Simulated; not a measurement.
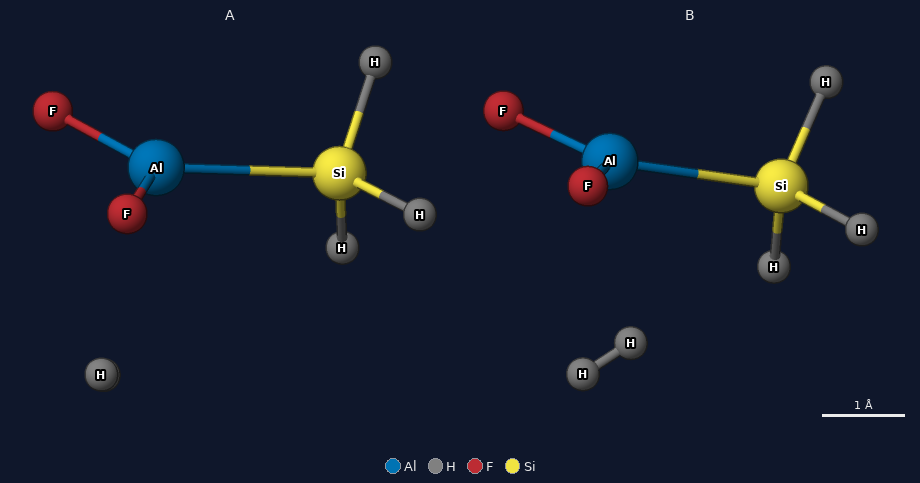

Two geometries of AlSiH5F2, drawn at one scale. One is the start of a relaxation, the other its converged end. Style: ball-and-stick. Shown at a tilt.

All numbers below come from RKS PBE/6-31G* in the program. (no spin polarisation; force threshold 0.03 eV/Å; at most 50 steps)

### Which one is relaxed?

Structure A is the relaxed one. The run was meant to prepare an end point of a later path (reaction) calculation, from a guessed geometry; whether the relaxed structure still is that end point isn't judged here. The largest move after the best rigid fit is that of an H atom, 0.91 Å. Largest moves by element: H 0.91 Å, F 0.39 Å, Si 0.28 Å, Al 0.15 Å. Some distances before and after: Al–Si 2.347 → 2.435 Å, H–H 0.714 → 0.754 Å. Over 17 accepted moves (22 points after the start) the energy falls by 4.21 kcal/mol. The largest force component goes from 1.7 to 0.02 eV/Å. The line search rejected the trial steps at points 2, 9, 12, 17, 19 of the run, counted from 0. Cost: 65 s on 1 thread of Arm Neoverse V2, on a shared host, peak memory 0.14 GiB.

Limits of the set-up: the start holds two separate molecules, 2.3 Å apart at their closest, whose relative position is a soft coordinate and is computed without a dispersion correction.
